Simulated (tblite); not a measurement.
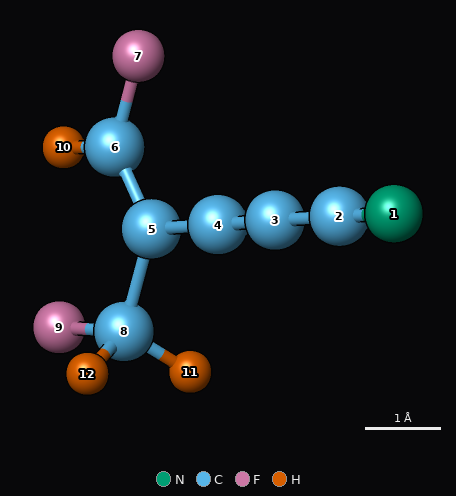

The structure as given in the input (ball-and-stick view, seen at a tilt; atoms are numbered from 1 in the order of the input). Bond lengths as drawn: C–C 1.21 to 1.51 Å, C–F 1.33 to 1.37 Å, C–H 1.08 to 1.10 Å and C–N 1.15 Å.

C₆H₃F₂N: molecular dynamics

System: C₆H₃F₂N.
Method: GFN2-xTB Langevin dynamics, gas phase (tblite 0.8.0).

Output
```
t/fs     T/K      E/eV
    0.0   174.3   -724.58242
   25.0   131.2   -724.43283
   50.0   136.3   -724.24862
   75.0   184.9   -724.33796
  100.0   136.9   -724.30180
  125.0   168.2   -724.34916
  150.0   276.6   -724.41429
  175.0   185.8   -724.25418
  200.0   148.9   -724.26161
  225.0   136.7   -724.25924
  250.0   202.1   -724.26790
  275.0   149.9   -724.25548
  300.0   182.1   -724.33082
  325.0   206.7   -724.32777
  350.0   170.5   -724.27691
  375.0   182.4   -724.23613
  400.0   245.8   -724.29007
  425.0   248.3   -724.36424
  450.0   327.4   -724.26251
  475.0   209.9   -724.07635
  500.0   241.3   -724.02491
  525.0   466.6   -724.18761
  550.0   392.1   -724.23739
  575.0   338.9   -724.19116
  600.0   233.7   -724.09830
  625.0   220.1   -724.08333
  650.0   276.3   -724.16712
  675.0   222.7   -724.23353
  700.0   194.6   -724.22062
  725.0   228.6   -724.21336
  750.0   315.9   -724.27243
  775.0   212.1   -724.31461
  800.0   213.1   -724.24693
  825.0   281.0   -724.33446
  850.0   190.7   -724.18598
  875.0   237.3   -724.22916
  900.0   283.1   -724.37251
  925.0   209.5   -724.26651
  950.0   192.2   -724.22393
  975.0   219.8   -724.31847
 1000.0   168.2   -724.32117
```

Trajectory as extended XYZ (Å, eV, eV/Å), 18 of the 41 frames kept, from step=0 to step=40
```
12
Properties=species:S:1:pos:R:3:forces:R:3 step=0 time_fs=0.0 energy=-724.58242 temperature=174.3
N     4.2834    0.0981   -1.5108   -0.0031  -0.0008   0.0046
C     3.2171    0.1370   -1.0835    0.0033   0.0006  -0.0041
C     1.9515    0.1824   -0.5884    0.0027  -0.0001  -0.0049
C     0.8181    0.2220   -0.1612   -0.0045  -0.0001  -0.0049
C    -0.4917    0.2707    0.3470    0.0069  -0.0016  -0.0006
C    -0.7493    0.4804    1.6408    0.0007   0.0009   0.0041
F     0.2187    0.6576    2.5385   -0.0033   0.0008   0.0052
C    -1.5979    0.0719   -0.6563    0.0043   0.0003   0.0012
F    -2.8260    0.1362   -0.0619   -0.0012   0.0005   0.0040
H    -1.7399    0.5245    2.0674   -0.0044  -0.0001   0.0013
H    -1.5665    0.8527   -1.4261   -0.0008   0.0023  -0.0040
H    -1.5164   -0.9135   -1.1315   -0.0006  -0.0027  -0.0020
12
Properties=species:S:1:pos:R:3:forces:R:3 step=2 time_fs=50.0 energy=-724.24862 temperature=136.3
N     4.2287   -0.0435   -1.5768   -1.3584   1.1463   0.9454
C     3.2415    0.3269   -1.0778    0.2903  -1.6664  -0.8297
C     1.9322    0.3322   -0.6247    1.5021   0.5298  -0.2152
C     0.8256    0.3420   -0.1449   -0.6368   0.2134   0.0052
C    -0.5089    0.3352    0.3376    1.7209  -0.6714  -0.5077
C    -0.7410    0.3690    1.6338    0.1993   0.6808   1.5432
F     0.2020    0.6099    2.5850   -0.6698  -0.2242  -0.8648
C    -1.5521   -0.0343   -0.6390   -1.1390   1.6424  -0.7134
F    -2.8040    0.1228   -0.0476    0.5227  -0.0779  -0.6181
H    -1.7410    0.3622    2.0153   -0.2469  -0.1006   0.4121
H    -1.4955    0.6141   -1.5730   -0.2548  -0.3911   0.9877
H    -1.4749   -1.0426   -0.9674    0.0705  -1.0809  -0.1448
12
Properties=species:S:1:pos:R:3:forces:R:3 step=5 time_fs=125.0 energy=-724.34916 temperature=168.2
N     4.1143    0.2001   -1.7476    2.0832  -0.1132  -1.0544
C     3.1453    0.3948   -1.1948   -1.6440  -0.0980   0.7632
C     1.9223    0.4086   -0.6132    0.8270   0.3054  -0.2575
C     0.8635    0.4790   -0.0550   -2.2865  -0.2950   0.8696
C    -0.4762    0.2945    0.4388    0.8408  -0.4924  -0.3449
C    -0.7707    0.3374    1.7418    0.3158  -0.3338   0.3783
F     0.1815    0.5440    2.6737   -0.2404   0.1957  -0.3994
C    -1.4760   -0.1280   -0.6365    0.8396   0.2870   0.5455
F    -2.7272   -0.0426   -0.1504   -0.6845  -0.3536   0.1898
H    -1.7140    0.1068    2.2301    0.0428   0.1606  -0.4286
H    -1.4082    0.5668   -1.4467    0.0310   0.6977  -0.7885
H    -1.2722   -1.1256   -1.0635   -0.1249   0.0397   0.5270
12
Properties=species:S:1:pos:R:3:forces:R:3 step=7 time_fs=175.0 energy=-724.25418 temperature=185.8
N     4.0774    0.4242   -1.9257   -1.5788  -0.0412   1.2730
C     3.1435    0.4043   -1.2271    1.1109   0.0924  -0.7813
C     1.9984    0.4071   -0.4713   -1.1715  -0.6878  -0.1814
C     0.8432    0.1639   -0.1093    2.2764   1.0107  -0.2151
C    -0.4371    0.2333    0.4310   -0.7817  -0.0635   0.0386
C    -0.7695    0.4072    1.7180   -0.1687   0.2643   0.4239
F     0.1547    0.6547    2.6705   -0.4949  -0.2830  -0.4724
C    -1.5016    0.0349   -0.6406   -0.8281   1.7640   1.0601
F    -2.7019   -0.2921   -0.0245    0.3551   0.2887  -0.4990
H    -1.8116    0.4157    2.1062    0.9568   0.0281  -0.3601
H    -1.6667    1.0231   -1.2414    0.2310  -1.6506   0.7941
H    -1.2117   -0.8025   -1.2161    0.0935  -0.7221  -1.0804
12
Properties=species:S:1:pos:R:3:forces:R:3 step=9 time_fs=225.0 energy=-724.25924 temperature=136.7
N     4.0675    0.6772   -1.9271   -0.0002  -0.2049   0.2167
C     3.1975    0.3978   -1.2330   -1.7692  -0.1204   0.9437
C     2.0052    0.1882   -0.4945    1.6437   0.4995  -1.1986
C     0.8766    0.2851   -0.0650   -0.4677  -0.2033   0.0620
C    -0.4511    0.2624    0.4260   -0.5555  -0.1869  -1.1633
C    -0.7848    0.4830    1.6919    2.1111   0.0970  -0.5815
F     0.1560    0.7253    2.5977    0.2296   0.0723   0.4027
C    -1.5900   -0.0200   -0.5977    1.3861   0.5374  -0.3469
F    -2.6694   -0.5195    0.0323   -0.3318  -0.3770   0.1790
H    -1.7308    0.5161    2.0772   -2.1336  -0.0323   0.7898
H    -1.9407    0.9416   -1.0758    0.5310  -0.8330   0.1526
H    -1.1927   -0.7715   -1.3465   -0.6437   0.7514   0.5440
12
Properties=species:S:1:pos:R:3:forces:R:3 step=12 time_fs=300.0 energy=-724.33082 temperature=182.1
N     4.1590    0.8662   -1.5729    0.7248   0.1227  -0.3018
C     3.1596    0.4943   -1.1616   -0.6178  -0.2229   0.2085
C     1.9308    0.1738   -0.6717    1.4686   0.2450  -0.5596
C     0.8844    0.1244   -0.0887   -0.6600   0.2209   0.0097
C    -0.4036    0.1004    0.3976   -1.7643  -0.8157   0.0744
C    -0.7311    0.3506    1.6548    0.7401   0.4333   0.6389
F     0.1695    0.8305    2.5142    0.1392  -0.1380   0.2647
C    -1.5273   -0.2503   -0.5762    0.1320   0.8076   0.2184
F    -2.8054   -0.3272   -0.0403    1.1032  -0.2346  -0.0329
H    -1.6829    0.2266    2.0994   -0.7676   0.0559   0.1563
H    -1.5513    0.6075   -1.2481   -0.1796   0.0400  -0.4859
H    -1.2630   -1.1465   -1.1141   -0.3185  -0.5143  -0.1908
12
Properties=species:S:1:pos:R:3:forces:R:3 step=14 time_fs=350.0 energy=-724.27691 temperature=170.5
N     4.1990    0.9021   -1.4800   -0.4912  -0.2948   0.4858
C     3.1957    0.6022   -0.9887    0.5400   0.3697  -0.7544
C     1.9411    0.3506   -0.5450   -0.0831  -0.1864   0.1155
C     0.7876    0.1120   -0.2404    2.4468   0.3503  -0.4419
C    -0.4437    0.0137    0.3025   -2.5304  -0.1830   0.3887
C    -0.7737    0.3806    1.5526   -0.2295  -0.6455   0.1128
F     0.1767    0.6731    2.4285    0.0268   0.3024   0.3253
C    -1.5765   -0.3802   -0.6351    1.1884  -0.8986   0.0796
F    -2.7129   -0.2132    0.0597   -1.1269   0.2942  -0.5402
H    -1.7902    0.3055    1.9783    0.8171   0.1968  -0.2266
H    -1.4644    0.1799   -1.5701   -0.7075   0.3712   0.1615
H    -1.5374   -1.4554   -0.9279    0.1494   0.3238   0.2939
12
Properties=species:S:1:pos:R:3:forces:R:3 step=16 time_fs=400.0 energy=-724.29007 temperature=245.8
N     4.3087    1.0207   -1.3055   -0.7385  -0.4311   0.2716
C     3.2701    0.6838   -0.9280   -0.3352   0.3057   0.1689
C     1.9868    0.4280   -0.4723    0.2471   0.0039  -0.3722
C     0.8108    0.2498   -0.2058    0.5744   0.2366  -0.4532
C    -0.5023    0.1045    0.2710   -1.4220  -1.1716  -1.8847
C    -0.7431    0.2349    1.5531   -0.7718  -0.3776   1.9429
F     0.2676    0.5209    2.3550    0.5445   0.3562   0.7353
C    -1.6698   -0.3296   -0.6806    1.1604  -0.5776   0.0265
F    -2.8935   -0.3353   -0.0558    0.7199   0.0957  -0.1786
H    -1.6449    0.0243    2.1616    0.3977   0.3036  -0.8790
H    -1.6802    0.3689   -1.5138   -0.3264   0.2575  -0.1469
H    -1.5095   -1.3671   -1.1324   -0.0500   0.9989   0.7694
12
Properties=species:S:1:pos:R:3:forces:R:3 step=19 time_fs=475.0 energy=-724.07635 temperature=209.9
N     4.3896    0.7520   -0.7548   -1.9775  -0.2057  -0.4884
C     3.2378    0.6481   -0.8900    0.6026   0.1732   0.3659
C     1.8485    0.5502   -0.8174    2.4594   0.0719  -0.0999
C     0.7730    0.3617   -0.3082   -0.6892  -0.0956   0.3664
C    -0.5180    0.3207    0.2121   -1.2801  -0.2936   1.1969
C    -0.7975    0.3246    1.5459    0.3862   0.5409  -0.5757
F     0.2301    0.2749    2.4244   -0.9820   0.1962  -0.2404
C    -1.6697    0.1574   -0.7445   -1.5761   0.5258   0.6076
F    -2.7138   -0.6421   -0.1809    1.3753   0.4227  -0.6238
H    -1.8265    0.5218    1.9457    1.2928  -0.6115  -0.1706
H    -2.2487    1.1204   -0.9052    0.9269  -0.7195  -0.2564
H    -1.2806   -0.3056   -1.6534   -0.5382  -0.0048  -0.0815
12
Properties=species:S:1:pos:R:3:forces:R:3 step=21 time_fs=525.0 energy=-724.18761 temperature=466.6
N     4.4772    0.5904   -0.7513    0.2221  -0.0232  -0.0995
C     3.3337    0.5112   -0.6924   -0.5225   0.0155   0.0484
C     1.9807    0.4578   -0.5350   -2.3975  -0.1942   0.4090
C     0.7578    0.3860   -0.3395    2.0615   0.3982  -0.2716
C    -0.5717    0.4111    0.1597    0.7046  -0.3213  -2.0366
C    -0.8055    0.2455    1.4272   -0.6565   0.7138   3.2828
F     0.1257    0.2623    2.4080   -0.4621  -0.2447  -0.6395
C    -1.8038    0.4062   -0.7205    1.2477  -0.1676  -2.1149
F    -2.6718   -0.5778   -0.3522    0.0738   0.1093  -0.1280
H    -1.8297    0.3516    1.8250    0.6168  -0.4000  -0.0042
H    -2.3338    1.3602   -0.7065   -0.0603   0.0354   0.1218
H    -1.4363    0.2162   -1.8111   -0.8277   0.0789   1.4321
12
Properties=species:S:1:pos:R:3:forces:R:3 step=24 time_fs=600.0 energy=-724.09830 temperature=233.7
N     4.3021    0.3815   -1.0587    2.1569  -0.2135  -0.7185
C     3.2723    0.5040   -0.6025   -1.9624   0.3182   0.5711
C     1.9820    0.6150   -0.1976   -2.6538  -0.3326   0.0846
C     0.7475    0.5244   -0.1171    2.7728   0.2738   0.1377
C    -0.6032    0.4027    0.2506    1.0802  -0.4107   1.6314
C    -0.8859    0.2261    1.5575   -1.2940   0.3753  -0.1790
F     0.0083    0.3080    2.5329    0.3339  -0.0653  -0.0835
C    -1.5428    0.3568   -0.8896   -0.3339   1.0649   0.3705
F    -2.5176   -0.5916   -0.6930   -0.1186   0.7976  -0.1320
H    -1.9032    0.1349    1.9841    0.5876  -0.1112  -0.5092
H    -1.9095    1.4669   -0.9462   -0.1920  -1.9616  -0.5412
H    -0.9369    0.0239   -1.7284   -0.3767   0.2651  -0.6319
12
Properties=species:S:1:pos:R:3:forces:R:3 step=26 time_fs=650.0 energy=-724.16712 temperature=276.3
N     4.4068    0.4535   -1.0201   -1.1186  -0.1391   0.5591
C     3.3025    0.5063   -0.6702    1.0438   0.5914  -0.8434
C     1.9751    0.6851   -0.4144    1.8221  -0.3700  -0.1697
C     0.8586    0.5961    0.0083   -2.8662  -0.3841   0.5700
C    -0.5250    0.3902    0.3075    0.0780  -0.2003  -1.5850
C    -1.0102    0.1879    1.5258    2.0728   0.8197  -0.0108
F    -0.1809    0.3660    2.5708   -0.6633  -0.3380   0.1227
C    -1.5524    0.2862   -0.8834    1.4633   1.1926   1.4358
F    -2.4364   -0.7003   -0.6629   -0.5652  -0.1326   0.2132
H    -2.0214    0.0075    1.6817   -1.2766  -0.3628   0.7800
H    -2.0335    1.3035   -0.8550   -0.0279  -0.9801  -0.6075
H    -1.0163    0.0292   -1.7856    0.0377   0.3032  -0.4644
12
Properties=species:S:1:pos:R:3:forces:R:3 step=28 time_fs=700.0 energy=-724.22062 temperature=194.6
N     4.4165    0.6887   -0.9558   -0.7218  -0.0922  -0.2930
C     3.2778    0.5548   -0.8188    0.0508  -0.0837   0.9431
C     1.9719    0.4003   -0.3949    1.8834   0.3431  -0.9740
C     0.8232    0.5167   -0.0582   -0.2046  -0.1419  -0.0909
C    -0.5156    0.3738    0.2515   -0.7233  -0.0198   0.2945
C    -0.9789    0.3627    1.5136   -1.5677  -0.2960  -1.9788
F    -0.2467    0.4960    2.5634    0.7865   0.1791   1.3325
C    -1.4824    0.1619   -0.9155    0.7466  -2.4613   2.1037
F    -2.4070   -0.8039   -0.5017    0.1573   0.3050  -0.2667
H    -2.0565    0.1970    1.6502    0.5004   0.1062   0.4518
H    -2.0302    1.0127   -1.0771   -1.2270   2.1139  -0.8176
H    -0.9809   -0.2790   -1.7511    0.3193   0.0475  -0.7046
12
Properties=species:S:1:pos:R:3:forces:R:3 step=31 time_fs=775.0 energy=-724.31461 temperature=212.1
N     4.4305    0.8143   -0.9772   -0.4447  -0.0801   0.1428
C     3.3370    0.6732   -0.6319    1.6358   0.2886  -0.3747
C     2.0696    0.5215   -0.2449   -1.3626  -0.2893   0.1001
C     0.8789    0.3164   -0.0963    0.8812   0.0755   0.0070
C    -0.4586    0.1310    0.2174   -0.8988   0.2355   0.4898
C    -0.9876    0.4082    1.4237   -1.9498  -0.6442  -0.3558
F    -0.3363    0.7686    2.5243   -0.0996  -0.0337  -0.4094
C    -1.3548   -0.3093   -0.9279   -0.6326   2.0907  -0.4747
F    -2.6010   -0.7103   -0.5263    0.3611  -0.0906   0.1049
H    -2.1253    0.2532    1.5430    1.8493   0.3483   0.2223
H    -1.5686    0.6037   -1.6368    0.5196  -1.3514   0.9554
H    -0.8822   -1.0991   -1.4758    0.1411  -0.5493  -0.4077
12
Properties=species:S:1:pos:R:3:forces:R:3 step=33 time_fs=825.0 energy=-724.33446 temperature=281.0
N     4.3360    0.9486   -0.9401    3.7299   0.8184  -1.0176
C     3.2662    0.7486   -0.6680   -2.4632  -0.6908   0.7917
C     2.0078    0.4380   -0.3292   -0.3103   0.0610   0.0628
C     0.8685    0.2518    0.0146   -0.3637  -0.2840  -0.3063
C    -0.4915    0.0261    0.2453    0.2318   0.5142   1.1253
C    -0.9680    0.4076    1.4475   -0.9345  -0.4047  -0.2601
F    -0.2438    0.8745    2.4658    0.2757  -0.0878  -0.4208
C    -1.3040   -0.4427   -0.9412    0.6167  -0.3071   0.9965
F    -2.5802   -0.6974   -0.5248    0.1887  -0.1101  -0.5358
H    -2.0151    0.3501    1.7404    0.1196  -0.0976  -0.2209
H    -1.2623    0.3714   -1.6446   -0.5072   0.3847  -0.6031
H    -0.8190   -1.3289   -1.4121   -0.5834   0.2037   0.3884
12
Properties=species:S:1:pos:R:3:forces:R:3 step=35 time_fs=875.0 energy=-724.22916 temperature=237.3
N     4.4749    1.0126   -0.7773   -2.9833  -0.9159   0.1899
C     3.3504    0.6842   -0.6602    2.9454   0.7727  -0.1801
C     2.0519    0.3493   -0.4468   -0.4927   0.2539   0.4586
C     0.9191    0.2801    0.0036   -0.8067  -0.1181  -0.4774
C    -0.4841    0.0924    0.2448    0.1433   0.0895   0.5514
C    -1.0393    0.3416    1.4527    0.3954   0.2028  -0.2991
F    -0.3573    0.9083    2.4692   -0.1230  -0.3633  -0.5232
C    -1.3071   -0.5191   -0.9043    0.8439  -2.6038   2.6886
F    -2.6409   -0.6062   -0.6154    0.2267   0.6557  -0.2536
H    -2.0720    0.1622    1.7370    0.1617   0.0376  -0.2927
H    -1.0686   -0.0508   -1.8066   -0.1553   0.7267  -1.4256
H    -0.9905   -1.6331   -0.9079   -0.1553   1.2621  -0.4367
12
Properties=species:S:1:pos:R:3:forces:R:3 step=38 time_fs=950.0 energy=-724.22393 temperature=192.2
N     4.4718    0.7410   -0.5985   -0.5296   0.3790   0.2779
C     3.3412    0.8389   -0.3768    1.5860  -0.3292  -0.6248
C     2.0149    0.6995   -0.2487    0.1702   0.1413   0.2299
C     0.9055    0.3090    0.0086   -0.3985  -0.5003  -0.3527
C    -0.4312   -0.0266    0.1866   -0.6475   0.1978  -1.8685
C    -1.0116    0.2893    1.3255   -1.9232   0.5609   0.9764
F    -0.3876    0.8189    2.3775    0.0989  -0.1864  -0.1719
C    -1.2579   -0.5515   -1.0281   -0.8461   0.0356   1.3484
F    -2.6409   -0.5324   -0.7305    1.1621   0.3550  -0.1661
H    -2.1105    0.2865    1.4524    0.7008  -0.3045   0.1320
H    -1.1430   -0.0400   -1.9925    0.2242   0.1620   0.4818
H    -1.0685   -1.6088   -1.1272    0.4028  -0.5112  -0.2624
12
Properties=species:S:1:pos:R:3:forces:R:3 step=40 time_fs=1000.0 energy=-724.32117 temperature=168.2
N     4.4475    0.7841   -0.5009    0.0128  -0.2103  -0.1314
C     3.3092    0.6591   -0.4003   -0.3034   0.5916   0.3095
C     1.9579    0.6413   -0.1961   -0.0866  -0.4905  -0.1610
C     0.7692    0.4200   -0.0519    2.0107   0.2173  -0.3542
C    -0.5655    0.1405    0.1568    0.0909   0.3267   1.3933
C    -1.0224    0.3139    1.4183   -0.8439  -0.2611  -0.7870
F    -0.2917    0.7256    2.4680   -0.2854  -0.1773  -0.7916
C    -1.2271   -0.3734   -1.0845   -0.0837   0.8460   0.4034
F    -2.5221   -0.6645   -0.8753   -0.6607  -0.5551   0.0802
H    -2.0754    0.1533    1.6286    0.1574  -0.0292   0.3449
H    -1.2136    0.4057   -1.8425    0.0633   0.3858  -0.3003
H    -0.6662   -1.2109   -1.4758   -0.0715  -0.6440  -0.0057
```

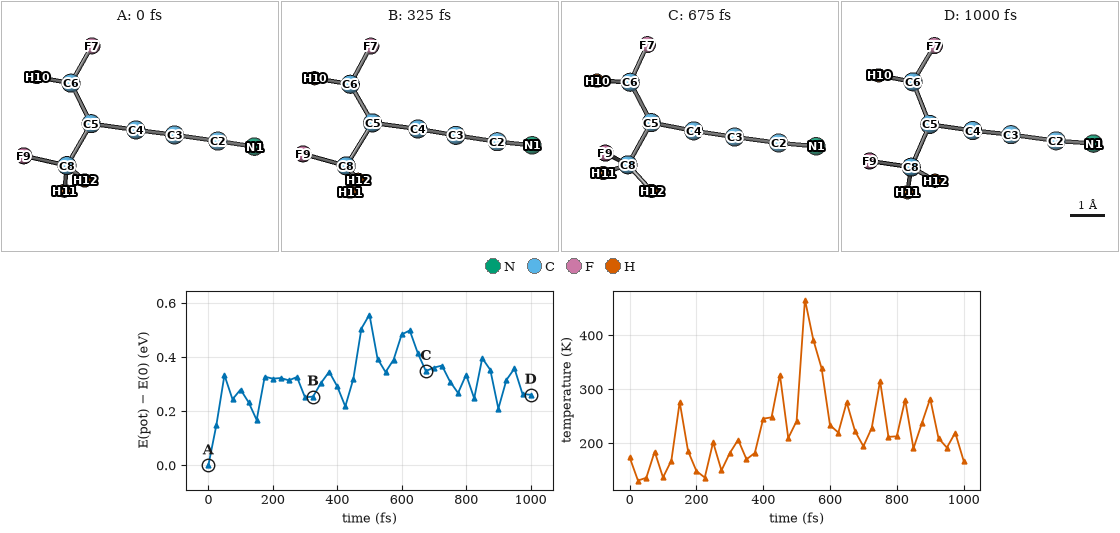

Frames of the molecular dynamics (ball-and-stick, seen at a tilt) above the curves, on which the letters mark them. The trajectory kept here has 41 frames over 1000 fs. The temperature starts at 174 K, ranges from 131 to 467 K and averages 254 K over the second half. The potential energy ends 0.261 eV above its first value. After an unweighted best fit of the last frame on the first, the root-mean-square displacement is 0.14 Å, and H12 has moved furthest (0.23 Å).

This output came from the following input.

Input file
```
{"job": {"kind": "md", "xc": "GFN2-xTB", "basis": "xTB", "temperature": 200, "steps": 2000, "every": 50}, "charge": 0, "multiplicity": 1}
N      4.283445     0.098135    -1.510811
C      3.217112     0.136994    -1.083545
C      1.951472     0.182394    -0.588447
C      0.818149     0.221986    -0.161212
C     -0.491654     0.270711     0.347017
C     -0.749286     0.480356     1.640817
F      0.218721     0.657563     2.538460
C     -1.597945     0.071861    -0.656289
F     -2.826019     0.136229    -0.061935
H     -1.739930     0.524490     2.067444
H     -1.566469     0.852717    -1.426060
H     -1.516397    -0.913476    -1.131466
```

The first line tells a small driver script what to run in tblite; the rest is the geometry in Å.

Run as:
```bash
OMP_NUM_THREADS=1 python <driver script> task.json out
```

Key numbers

| quantity | value |
| --- | --- |
| outcome | finished |
| mean temperature over the second half | 254 K |
| trajectory | 41 frames kept, 1000 fs |
| hardware | 1 CPU thread, shared host |
| wall time | 31 s |
| peak memory | 0.19 GiB |
